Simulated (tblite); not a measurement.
## Run report: CH$_{6}$O$_{3}$Si, geometry relaxation

System: CH$_{6}$O$_{3}$Si, SMILES C[Si](O)(O)O.
Method: GFN2-xTB geometry optimisation, gas phase (tblite 0.8.0).

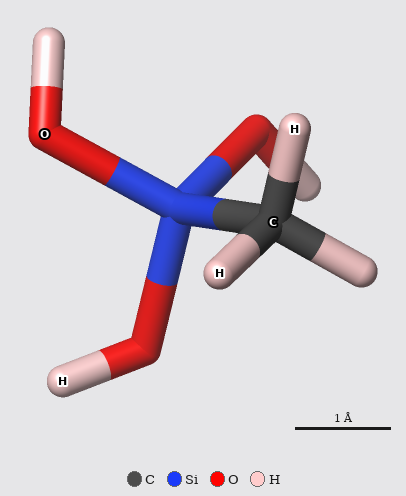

Figure 1. The starting structure (stick view, seen at a tilt). Bond lengths as drawn: C–H 1.08 to 1.10 Å, C–Si 1.86 Å, H–O 0.97 to 0.99 Å and O–Si 1.64 to 1.66 Å.

Summary:

| quantity | value |
| --- | --- |
| outcome | converged |
| total energy | −524.2034 eV |
| hardware | 1 CPU thread, shared host |
| peak memory | 0.16 GiB |

Input:
```
{"job": {"xc": "GFN2-xTB", "basis": "xTB", "kind": "relax"}, "charge": 0, "multiplicity": 1}
C      1.410500     0.012600    -0.423000
Si    -0.375500     0.000200     0.099400
O     -0.526300     0.189900     1.744300
O     -1.121500    -1.418300    -0.280800
O     -1.250600     1.197500    -0.596000
H      1.961700    -0.789300     0.056700
H      1.882000     0.966800    -0.164100
H      1.496600    -0.111200    -1.500600
H     -0.663600     1.111700     2.015400
H     -1.108600    -2.084400     0.445600
H     -1.699300     0.927200    -1.422800
```

The first line tells a small driver script what to run in tblite; the rest is the geometry in Å.

Run as:
```bash
OMP_NUM_THREADS=1 python <driver script> task.json out
```

The program's output:
```
step      E/eV     max force
  0    -524.09142    1.485
  1    -524.16755    0.466
  2    -524.17599    0.213
  3    -524.17921    0.142
  4    -524.18224    0.147
  5    -524.18547    0.202
  6    -524.18823    0.188
  7    -524.18989    0.107
  8    -524.19079    0.078
  9    -524.19123    0.044
 10    -524.19150    0.047
 11    -524.19182    0.052
 12    -524.19229    0.079
 13    -524.19296    0.092
 14    -524.19385    0.085
 15    -524.19506    0.114
 16    -524.19675    0.163
 17    -524.19877    0.159
 18    -524.20032    0.108
 19    -524.20080    0.061
 20    -524.20089    0.062
 21    -524.20101    0.022
 22    -524.20101    0.022
 23    -524.20104    0.019
 24    -524.20116    0.024
 25    -524.20119    0.023
 26    -524.20125    0.022
 27    -524.20128    0.023
 28    -524.20135    0.024
 29    -524.20140    0.021
 30    -524.20143    0.012
 31    -524.20144    0.010
 32    -524.20146    0.009
 33    -524.20147    0.012
 34    -524.20148    0.014
 35    -524.20150    0.018
 36    -524.20154    0.026
 37    -524.20159    0.027
 38    -524.20165    0.032
 39    -524.20173    0.037
 40    -524.20184    0.035
 41    -524.20198    0.033
 42    -524.20216    0.040
 43    -524.20234    0.036
 44    -524.20247    0.032
 45    -524.20260    0.039
 46    -524.20277    0.034
 47    -524.20290    0.027
 48    -524.20296    0.017
 49    -524.20296    0.024
 50    -524.20300    0.014
 51    -524.20302    0.013
 52    -524.20308    0.009
 53    -524.20311    0.009
 54    -524.20316    0.014
 55    -524.20320    0.022
 56    -524.20325    0.023
 57    -524.20329    0.012
 58    -524.20331    0.007
 59    -524.20331    0.007
 60    -524.20332    0.006
 61    -524.20333    0.008
 62    -524.20334    0.008
 63    -524.20335    0.006
 64    -524.20335    0.004
```

Trajectory as extended XYZ (Å, eV, eV/Å), 12 frames, from step=0 to step=64:
```
11
Properties=species:S:1:pos:R:3:forces:R:3 step=0 energy=-524.09142
C     1.4105    0.0126   -0.4230    0.5930   0.3010  -0.2350
Si   -0.3755    0.0002    0.0994   -1.1740  -0.1790   0.8910
O    -0.5263    0.1899    1.7443   -0.0150   0.7770  -0.5770
O    -1.1215   -1.4183   -0.2808    0.2750  -0.6060   1.1770
O    -1.2506    1.1975   -0.5960   -0.3600  -0.5190  -0.9690
H     1.9617   -0.7893    0.0567    0.0900   0.0740  -0.0380
H     1.8820    0.9668   -0.1641   -0.0260  -0.3250  -0.0700
H     1.4966   -0.1112   -1.5006    0.0940  -0.0240   0.0900
H    -0.6636    1.1117    2.0154    0.1270  -0.7640  -0.0790
H    -1.1086   -2.0844    0.4456   -0.0550   0.8210  -1.0730
H    -1.6993    0.9272   -1.4228    0.4490   0.4450   0.8810
11
Properties=species:S:1:pos:R:3:forces:R:3 step=5 energy=-524.18547
C     1.4054    0.0168   -0.4252    0.1940   0.0160  -0.0530
Si   -0.4055   -0.0037    0.1178    0.0560   0.0040  -0.0120
O    -0.5301    0.2123    1.7252   -0.0370   0.0280   0.1210
O    -1.1113   -1.4217   -0.2512   -0.0700  -0.1360   0.0070
O    -1.2532    1.1766   -0.6130   -0.0870   0.0830  -0.0690
H     1.9727   -0.7774    0.0503   -0.0130  -0.0110   0.0120
H     1.8911    0.9536   -0.1672   -0.0320  -0.0010  -0.0090
H     1.5076   -0.1138   -1.4985   -0.0260  -0.0050   0.0130
H    -0.6579    1.1027    2.0346    0.0290   0.0440   0.0850
H    -1.1135   -2.0930    0.4237    0.0030  -0.0850  -0.0270
H    -1.6998    0.9504   -1.4224   -0.0160   0.0620  -0.0680
11
Properties=species:S:1:pos:R:3:forces:R:3 step=11 energy=-524.19182
C     1.4123    0.0165   -0.4264   -0.0350   0.0010   0.0090
Si   -0.4093   -0.0041    0.1193    0.0260   0.0030  -0.0090
O    -0.5398    0.2234    1.7291   -0.0160  -0.0020   0.0040
O    -1.1157   -1.4296   -0.2403   -0.0110  -0.0030   0.0080
O    -1.2616    1.1732   -0.6212   -0.0070  -0.0060   0.0020
H     1.9781   -0.7788    0.0519   -0.0260   0.0410  -0.0150
H     1.8926    0.9575   -0.1707   -0.0270  -0.0420  -0.0160
H     1.5083   -0.1164   -1.5008   -0.0110  -0.0020   0.0490
H    -0.6464    1.1101    2.0596    0.0360   0.0000  -0.0090
H    -1.1112   -2.1209    0.4148    0.0360   0.0030  -0.0180
H    -1.7019    0.9717   -1.4414    0.0370   0.0060  -0.0060
11
Properties=species:S:1:pos:R:3:forces:R:3 step=17 energy=-524.19877
C     1.3823    0.0151   -0.4132   -0.0530  -0.0060  -0.0230
Si   -0.4329   -0.0068    0.1302   -0.1540   0.0060   0.0390
O    -0.5834    0.2316    1.7353    0.0270   0.0320   0.0160
O    -1.1418   -1.4311   -0.2215    0.0130  -0.0270   0.0080
O    -1.2827    1.1652   -0.6178   -0.0070   0.0150  -0.0190
H     1.9540   -0.7688    0.0678    0.0620  -0.0210   0.0710
H     1.8536    0.9627   -0.1870    0.0670   0.0760   0.0790
H     1.4730   -0.1319   -1.4810   -0.0010  -0.0510  -0.1510
H    -0.5547    1.1219    2.0741    0.0070  -0.0460  -0.0240
H    -1.0314   -2.1638    0.3776    0.0080   0.0360  -0.0220
H    -1.6306    1.0086   -1.4905    0.0310  -0.0150   0.0240
11
Properties=species:S:1:pos:R:3:forces:R:3 step=23 energy=-524.20104
C     1.3718    0.0151   -0.4130    0.0030   0.0010  -0.0060
Si   -0.4475   -0.0068    0.1347    0.0110   0.0060  -0.0120
O    -0.5913    0.2330    1.7396    0.0150   0.0040  -0.0110
O    -1.1488   -1.4336   -0.2190   -0.0010   0.0060   0.0060
O    -1.2894    1.1673   -0.6170   -0.0170  -0.0020   0.0050
H     1.9497   -0.7631    0.0761   -0.0060   0.0100   0.0120
H     1.8465    0.9646   -0.1848   -0.0050  -0.0020   0.0060
H     1.4632   -0.1402   -1.4837   -0.0010  -0.0110  -0.0020
H    -0.5309    1.1226    2.0738   -0.0020  -0.0090   0.0090
H    -1.0093   -2.1701    0.3681   -0.0040   0.0010  -0.0050
H    -1.6087    1.0139   -1.5007    0.0060  -0.0030  -0.0020
11
Properties=species:S:1:pos:R:3:forces:R:3 step=29 energy=-524.20140
C     1.3719    0.0156   -0.4148   -0.0020   0.0020   0.0030
Si   -0.4479   -0.0042    0.1320    0.0160  -0.0020   0.0000
O    -0.5808    0.2324    1.7377   -0.0030  -0.0100   0.0050
O    -1.1507   -1.4308   -0.2191   -0.0050   0.0030  -0.0060
O    -1.2990    1.1661   -0.6153    0.0020  -0.0020   0.0030
H     1.9469   -0.7597    0.0832   -0.0100   0.0120  -0.0040
H     1.8453    0.9659   -0.1860   -0.0070  -0.0100  -0.0170
H     1.4674   -0.1464   -1.4846    0.0050   0.0000   0.0200
H    -0.5313    1.1196    2.0790    0.0020   0.0060  -0.0010
H    -1.0106   -2.1690    0.3654    0.0020  -0.0020   0.0010
H    -1.6057    1.0132   -1.5034   -0.0020   0.0040  -0.0040
11
Properties=species:S:1:pos:R:3:forces:R:3 step=34 energy=-524.20148
C     1.3711    0.0159   -0.4145    0.0070   0.0000  -0.0030
Si   -0.4475   -0.0043    0.1322   -0.0060   0.0000   0.0000
O    -0.5791    0.2311    1.7382   -0.0040   0.0000   0.0040
O    -1.1515   -1.4299   -0.2197   -0.0020  -0.0070  -0.0020
O    -1.3001    1.1650   -0.6146    0.0000   0.0100   0.0000
H     1.9453   -0.7577    0.0856    0.0060   0.0000   0.0100
H     1.8444    0.9666   -0.1899    0.0010   0.0090   0.0000
H     1.4693   -0.1488   -1.4828   -0.0050  -0.0090  -0.0090
H    -0.5309    1.1187    2.0791    0.0020  -0.0010  -0.0020
H    -1.0106   -2.1684    0.3642    0.0010  -0.0040  -0.0010
H    -1.6051    1.0143   -1.5038    0.0010   0.0020   0.0030
11
Properties=species:S:1:pos:R:3:forces:R:3 step=40 energy=-524.20184
C     1.3711    0.0174   -0.4150   -0.0280  -0.0090   0.0100
Si   -0.4487   -0.0054    0.1318   -0.0110   0.0020   0.0000
O    -0.5788    0.2234    1.7395    0.0020   0.0140  -0.0210
O    -1.1553   -1.4296   -0.2240    0.0170   0.0090   0.0030
O    -1.3009    1.1695   -0.6077    0.0060  -0.0100  -0.0010
H     1.9449   -0.7400    0.1108    0.0230   0.0200  -0.0180
H     1.8372    0.9779   -0.2149   -0.0090  -0.0210  -0.0050
H     1.4709   -0.1766   -1.4789    0.0060  -0.0080   0.0190
H    -0.5251    1.1121    2.0772   -0.0020  -0.0060   0.0150
H    -1.0088   -2.1713    0.3550   -0.0030   0.0040  -0.0070
H    -1.6011    1.0252   -1.4997   -0.0020   0.0050   0.0050
11
Properties=species:S:1:pos:R:3:forces:R:3 step=46 energy=-524.20277
C     1.3645    0.0152   -0.4129    0.0320   0.0020  -0.0070
Si   -0.4548   -0.0071    0.1299    0.0300   0.0000   0.0020
O    -0.5775    0.2077    1.7383   -0.0130  -0.0110   0.0300
O    -1.1602   -1.4264   -0.2400   -0.0180  -0.0040  -0.0180
O    -1.3039    1.1806   -0.5893   -0.0080   0.0130  -0.0070
H     1.9593   -0.6748    0.1775    0.0090  -0.0080   0.0010
H     1.8050    1.0007   -0.2957   -0.0100   0.0050  -0.0060
H     1.4787   -0.2686   -1.4544   -0.0070  -0.0030  -0.0060
H    -0.5087    1.0909    2.0860   -0.0040   0.0160   0.0230
H    -1.0052   -2.1779    0.3232   -0.0010  -0.0070   0.0070
H    -1.5918    1.0624   -1.4885   -0.0100  -0.0020  -0.0190
11
Properties=species:S:1:pos:R:3:forces:R:3 step=52 energy=-524.20308
C     1.3670    0.0141   -0.4130    0.0010   0.0050   0.0010
Si   -0.4529   -0.0066    0.1317    0.0050   0.0020   0.0010
O    -0.5819    0.2092    1.7406   -0.0010  -0.0050   0.0020
O    -1.1601   -1.4253   -0.2403   -0.0040   0.0040  -0.0010
O    -1.3011    1.1801   -0.5920    0.0040   0.0030  -0.0010
H     1.9652   -0.6764    0.1737   -0.0010  -0.0010   0.0010
H     1.8047    1.0007   -0.2959    0.0030   0.0020  -0.0060
H     1.4765   -0.2678   -1.4556   -0.0030  -0.0010  -0.0010
H    -0.5111    1.0913    2.0917   -0.0040  -0.0010   0.0050
H    -1.0069   -2.1773    0.3231   -0.0030   0.0000   0.0000
H    -1.5939    1.0605   -1.4898    0.0020  -0.0090   0.0000
11
Properties=species:S:1:pos:R:3:forces:R:3 step=58 energy=-524.20331
C     1.3676    0.0155   -0.4132   -0.0020  -0.0020   0.0000
Si   -0.4521   -0.0046    0.1338   -0.0010   0.0000   0.0010
O    -0.5844    0.2007    1.7438    0.0050  -0.0010   0.0000
O    -1.1649   -1.4188   -0.2454    0.0040   0.0000  -0.0050
O    -1.2968    1.1858   -0.5882    0.0040   0.0000   0.0000
H     1.9735   -0.6473    0.1970    0.0000   0.0020   0.0010
H     1.7967    1.0098   -0.3357   -0.0040  -0.0010   0.0030
H     1.4770   -0.3043   -1.4450   -0.0030  -0.0020   0.0000
H    -0.5113    1.0788    2.1042   -0.0020  -0.0010  -0.0020
H    -1.0104   -2.1775    0.3087   -0.0010   0.0070   0.0020
H    -1.5895    1.0646   -1.4859   -0.0010  -0.0030   0.0020
11
Properties=species:S:1:pos:R:3:forces:R:3 step=64 energy=-524.20335
C     1.3675    0.0153   -0.4133    0.0020   0.0000   0.0010
Si   -0.4514   -0.0043    0.1344    0.0010   0.0010  -0.0020
O    -0.5830    0.1989    1.7448    0.0010   0.0000  -0.0030
O    -1.1641   -1.4176   -0.2482    0.0010  -0.0010   0.0010
O    -1.2942    1.1870   -0.5883   -0.0010   0.0020   0.0010
H     1.9749   -0.6443    0.1988    0.0010  -0.0030  -0.0010
H     1.7950    1.0104   -0.3389    0.0000   0.0020  -0.0020
H     1.4757   -0.3079   -1.4442    0.0020   0.0000   0.0020
H    -0.5133    1.0773    2.1052   -0.0020   0.0000  -0.0010
H    -1.0120   -2.1747    0.3085   -0.0030  -0.0020   0.0010
H    -1.5897    1.0625   -1.4847   -0.0020   0.0000   0.0020
```

Timing: the GFN2-xTB geometry optimisation behind this (11 atoms in its input) needed 0.3 s (wall time) on one thread of Arm Neoverse V1. The machine was shared with other jobs.
